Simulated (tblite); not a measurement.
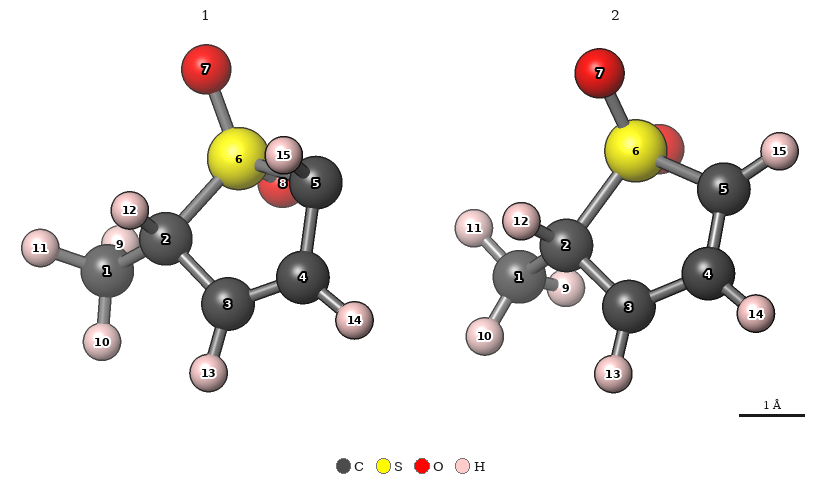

Two geometries of C₅H₇O₂S (multiplicity 2), drawn at one scale. One is the start of a relaxation, the other its converged end. Style: ball-and-stick. Shown at a tilt.

The calculation used tblite 0.8.0, GFN2-xTB geometry optimisation, gas phase. 

> Which one is relaxed?

Structure 2 is the relaxed one. The atom that moves furthest after the best rigid fit is H15 (1.55 Å). Largest moves by element: H 1.55 Å, O 0.76 Å, S 0.32 Å, C 0.19 Å. Some distances before and after: C4–C5 1.486 → 1.367 Å, C3–C4 1.281 → 1.382 Å, C2–S6 1.768 → 1.856 Å, S6–O8 1.492 → 1.438 Å. Bond angles that change, for instance: C4–C5–H15 105.5° → 128.4°, S6–C5–H15 102.7° → 123.3°, C4–C5–S6 99.0° → 108.2°. Groups turn about C1–C2 by about 45°. The energy falls by 160.3 kJ/mol in 91 geometry steps. Cost: 0.52 s on 1 thread of Arm Neoverse V2, with other jobs on the host.
